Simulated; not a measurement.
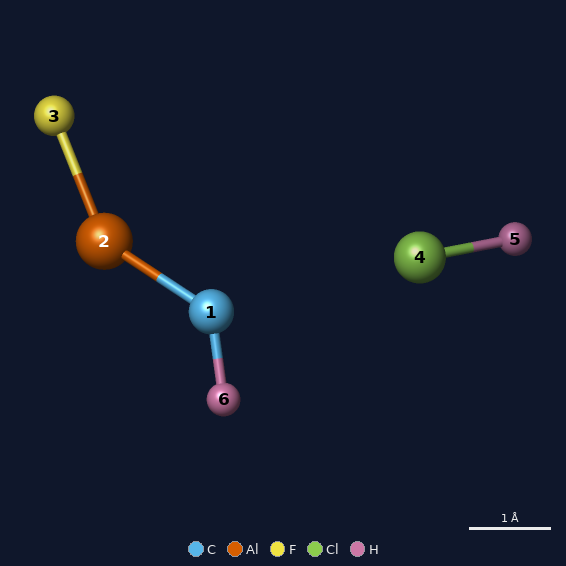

Atoms carry their numbers in the input. State: charge −1, singlet. The computed structure is the end point of a PBE0-D4/def2-TZVPD optimisation. No frequency run is at hand to confirm it as a minimum.

Q: Describe the coordination of atom 2.

A: Al2 has 2 neighbours (C1 at 1.80, F3 at 1.69 Å); the arrangement is bent.

Q: What is the geometry at C1?

A: C1 has 2 neighbours (Al2 at 1.80, H6 at 1.10 Å); the arrangement is bent.

Timing: a run of the PBE0-D4/def2-TZVPD calculation behind this (6 atoms in its input) took 69 s on 2 threads of Arm Neoverse V2. The host was shared, so the time is rough. The program was a development build.
